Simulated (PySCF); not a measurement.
## Geometry relaxation, with input and output: B$_{2}$NH$_{5}$O$_{2}$

System: B$_{2}$NH$_{5}$O$_{2}$.
Method: PBE0-D3(BJ)/def2-SVPD geometry optimisation, gas phase (PySCF 2.14.0).

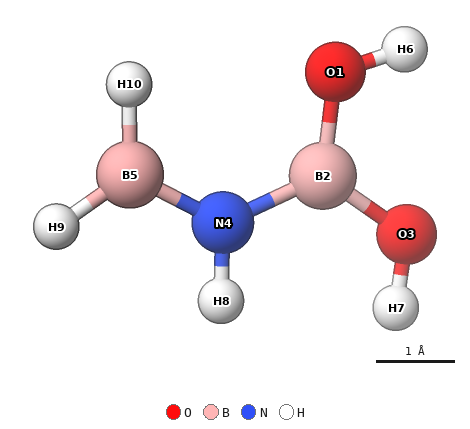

The input geometry (ball-and-stick view, seen at a tilt; atoms are numbered from 1 in the order of the input). Bond lengths as drawn: B–H 1.17 Å, B–N 1.40 to 1.45 Å, B–O 1.35 to 1.37 Å, H–N 1.01 Å and H–O 0.96 Å.

Input file
```
{"job": {"xc": "PBE0", "basis": "def2-SVPD", "d3": "d3bj", "grid": 2, "kind": "geom"}, "charge": 0, "multiplicity": 1}
O     -0.954497     1.275256     0.671448
B     -0.797338     0.055210     0.119727
O     -1.911075    -0.714440    -0.081291
N      0.520511    -0.413206    -0.244235
B      1.752195     0.236856    -0.107289
H     -1.866733     1.483848     0.873807
H     -1.774498    -1.575243    -0.472420
H      0.538046    -1.338389    -0.652227
H      2.721609    -0.316322    -0.464928
H      1.771782     1.306428     0.357409
```

The first line tells a small driver script what to run in PySCF; the rest is the geometry in Å.

Run on 1 CPU thread, shared host.

Launched with:
```bash
OMP_NUM_THREADS=1 python <driver script> task.json out
```

What the program printed
```
step   0  E = -257.62166754  max force = 0.016836
step   1  E = -257.62315613  max force = 0.001830
step   2  E = -257.62316364  max force = 0.000467
step   3  E = -257.62316448  max force = 0.000283
optimisation converged
```

Trajectory as extended XYZ (Å, eV, eV/Å), 4 frames, from step=0 to step=3
```
10
Properties=species:S:1:pos:R:3:forces:R:3 step=0 energy=-7010.24264
O    -0.9545    1.2753    0.6714    0.1432   0.3934   0.1549
B    -0.7973    0.0552    0.1197    0.0567  -0.2510  -0.1155
O    -1.9111   -0.7144   -0.0813   -0.2314   0.0419   0.0445
N     0.5205   -0.4132   -0.2442   -0.3122  -0.2136  -0.0594
B     1.7522    0.2369   -0.1073   -0.5123  -0.2480  -0.0487
H    -1.8667    1.4838    0.8738   -0.1116  -0.0007   0.0132
H    -1.7745   -1.5752   -0.4724    0.0395  -0.1155  -0.0551
H     0.5381   -1.3384   -0.6522    0.1131  -0.0829  -0.0466
H     2.7216   -0.3163   -0.4649    0.7491  -0.3893  -0.2602
H     1.7718    1.3064    0.3574    0.0660   0.8658   0.3729
10
Properties=species:S:1:pos:R:3:forces:R:3 step=1 energy=-7010.28315
O    -0.9427    1.2729    0.6747   -0.0081  -0.0636  -0.0263
B    -0.8142    0.0383    0.1186   -0.0480   0.0661   0.0337
O    -1.9494   -0.7082   -0.0745    0.0235   0.0023  -0.0011
N     0.5005   -0.4414   -0.2470   -0.0057  -0.0224  -0.0088
B     1.7279    0.2308   -0.0977    0.0941   0.0301   0.0011
H    -1.8563    1.4871    0.8774    0.0096   0.0005  -0.0014
H    -1.8216   -1.5728   -0.4674   -0.0046   0.0054   0.0025
H     0.5489   -1.3660   -0.6576   -0.0065  -0.0025  -0.0007
H     2.7400   -0.3223   -0.4598   -0.0317   0.0098   0.0089
H     1.7508    1.3334    0.3824   -0.0227  -0.0259  -0.0080
10
Properties=species:S:1:pos:R:3:forces:R:3 step=2 energy=-7010.28335
O    -0.9423    1.2717    0.6741   -0.0008  -0.0164  -0.0072
B    -0.8139    0.0382    0.1184   -0.0105   0.0212   0.0108
O    -1.9491   -0.7078   -0.0744    0.0066  -0.0057  -0.0032
N     0.5012   -0.4423   -0.2477    0.0065  -0.0057  -0.0037
B     1.7290    0.2311   -0.0976    0.0240   0.0106   0.0030
H    -1.8557    1.4865    0.8768    0.0015   0.0018   0.0004
H    -1.8223   -1.5724   -0.4673   -0.0020   0.0006   0.0001
H     0.5491   -1.3669   -0.6583   -0.0040   0.0000   0.0002
H     2.7419   -0.3187   -0.4579   -0.0116  -0.0051  -0.0009
H     1.7460    1.3325    0.3831   -0.0097  -0.0013   0.0005
10
Properties=species:S:1:pos:R:3:forces:R:3 step=3 energy=-7010.28338
O    -0.9435    1.2712    0.6739   -0.0066   0.0042   0.0025
B    -0.8144    0.0384    0.1184    0.0145  -0.0105  -0.0063
O    -1.9477   -0.7098   -0.0757   -0.0061   0.0028   0.0017
N     0.5017   -0.4411   -0.2472   -0.0007   0.0083   0.0036
B     1.7295    0.2328   -0.0965   -0.0097  -0.0145  -0.0050
H    -1.8567    1.4863    0.8764   -0.0017   0.0022   0.0012
H    -1.8196   -1.5741   -0.4687    0.0010   0.0000  -0.0004
H     0.5494   -1.3656   -0.6580    0.0011   0.0015   0.0004
H     2.7397   -0.3201   -0.4578    0.0107   0.0021  -0.0001
H     1.7456    1.3338    0.3843   -0.0025   0.0042   0.0024
```

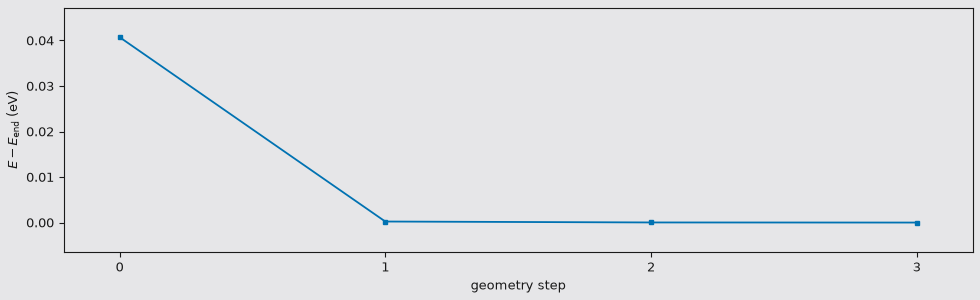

Progress of the relaxation, step by step (steps are counted from 0).

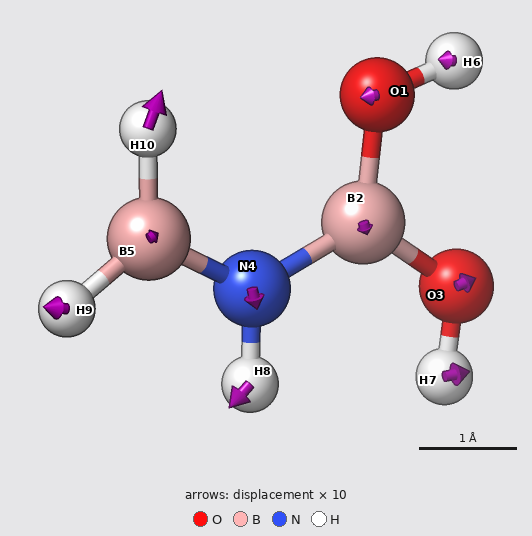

The starting structure with the displacements as pink arrows, magnified 10 times (ball-and-stick view, seen at a tilt). The two geometries are laid on each other by the best rigid fit. The largest move after the best rigid fit is that of H10, 0.044 Å. Largest moves by element: H 0.044 Å, O 0.025 Å, N 0.025 Å, B 0.015 Å. Among the contacts that change: B5–H10 1.166 → 1.202 Å, B5–H9 1.172 → 1.207 Å, O1–B2 1.348 → 1.358 Å, N4–B5 1.399 → 1.409 Å. Among the angles that change: B2–N4–H8 114.5° → 116.6°. After 3 geometry steps the energy has fallen by 0.041 eV. The largest force component goes from 0.87 to 0.015 eV/Å. (Atoms are counted from 1 in the order of the input.)

Results in brief

```tsv
quantity	value
outcome	converged
total energy	−257.623164 hartree
dipole moment	2.69 D
point group	Cs
wall time	44 s
peak memory	0.57 GiB
```

Hardware used: one thread of Arm Neoverse N1. The machine was shared with other jobs.
